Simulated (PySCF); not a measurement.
The calculation's input:

```
{"job": {"kind": "nmr", "xc": "PBE0", "basis": "pcSseg-1"}, "charge": 0, "multiplicity": 1}
C     -1.922332     1.459391     1.429477
C     -1.960502     0.341250     0.730512
C     -1.326660     0.153549    -0.614156
C     -2.387962    -0.245064    -1.640863
C     -0.232925    -0.932052    -0.541988
C      0.886268    -0.512383     0.344190
C      2.159265    -0.387357    -0.034515
F      2.514848    -0.686907    -1.328619
N      3.138856     0.017447     0.812374
C      4.342940     0.161921     0.455279
H     -2.397820     1.550054     2.391329
H     -1.411665     2.336649     1.067108
H     -2.478912    -0.527218     1.117169
H     -0.861744     1.093262    -0.928939
H     -3.157196     0.521336    -1.702738
H     -2.859738    -1.183875    -1.358104
H     -1.940423    -0.365801    -2.624607
H      0.141617    -1.137512    -1.545921
H     -0.679252    -1.849134    -0.145345
H      0.653276    -0.259285     1.366449
H      5.049749     0.487137     1.203042
H      4.719902    -0.016021    -0.552668
```

Launched as:

```sh
OMP_NUM_THREADS=1 python probes_run.py task.json out
```

Geometry: GFN2-xTB.

All numbers below come from PBE0/pcSseg-1, SCF density, gas phase, non-relativistic (PySCF).

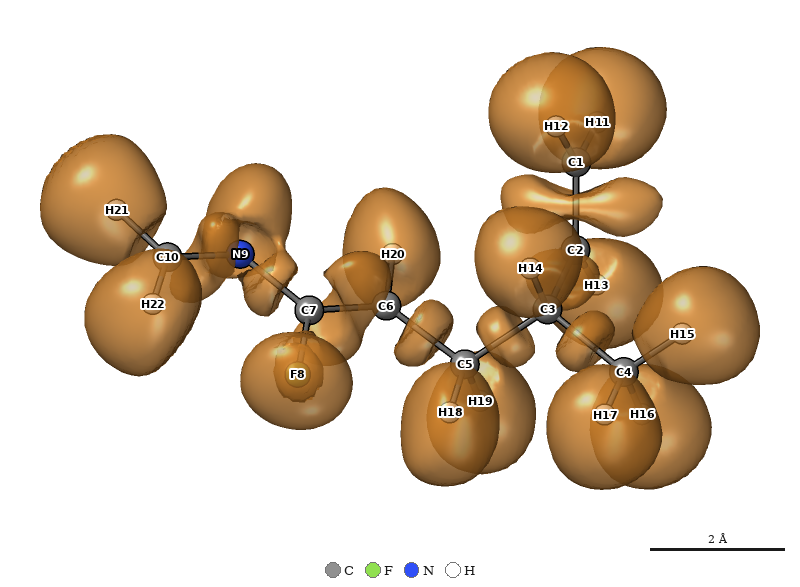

C₈H₁₂FN (SMILES C=C[C@H](C)C/C=C(\F)N=C). Isosurface of the electron localisation function at 0.75 (orange), seen at an oblique angle. Only the valence region is drawn (cores and ρ < 0.01 e/Å³ removed).

Where are the electrons localised?

At this value the surface marks out six regions between bonded C–C atoms (shared pairs), twelve regions around hydrogen nuclei, one region on F in which the atom's valence shell and bonds are merged and one region on N in which the atom's valence shell and bonds are merged.

Values along some short contacts:
C–N (1.26 Å): the ELF peaks at about 0.90 between the atoms: a short, multiple covalent bond. C–C (1.32 Å): the ELF peaks at about 0.90 between the atoms; a short, multiple covalent bond.

Time and hardware: the PBE0/pcSseg-1 NMR shielding run behind this (22 atoms in its input) needed 3 min (wall time) on one thread of AMD EPYC, with a peak memory of 1 GiB. The host was shared with other jobs.
